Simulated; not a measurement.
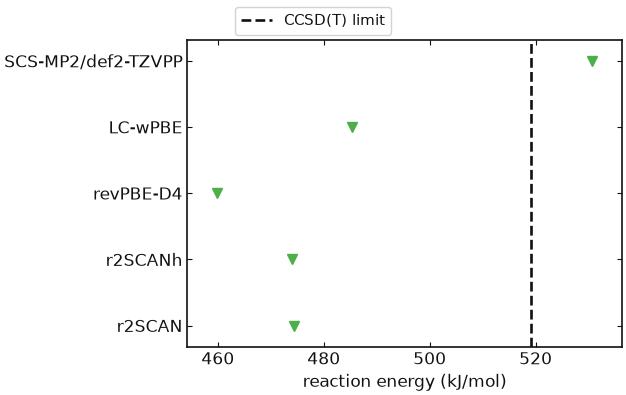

Electronic reaction energy of C₃H₈AlFO (CC(C)[O][AlH][F]) → AlHF ([F][AlH]) [doublet] + C₃H₇O (CC(C)[O]) [doublet] (SMILES in brackets) at several levels (functionals in def2-TZVPP unless a basis is named), isolated molecules at PBE0-D4 triple-zeta geometries, minima by their frequencies, no zero-point or thermal terms. The line is frozen-core CCSD(T) at the basis limit (MP2 extrapolated from triple and quadruple zeta, plus CCSD(T) less MP2 in a smaller set). No dispersion term is added to LC-wPBE, r2SCANh and r2SCAN. The distance of SCS-MP2/def2-TZVPP to the limit includes basis error. The limit lies 13.2 kJ/mol from CCSD(T)/def2-TZVPP, so the line itself is uncertain by a part of that.

> What range do the values span, the line included?

From 459.9 kJ/mol (revPBE-D4) to 530.7 kJ/mol (SCS-MP2/def2-TZVPP).

> Which level comes closest to the line (CCSD(T) limit), and which misses most?

Closest SCS-MP2/def2-TZVPP (530.7 kJ/mol), against 519.2 kJ/mol; farthest revPBE-D4 (459.9 kJ/mol).

Caveats: one conformer of each flexible molecule.
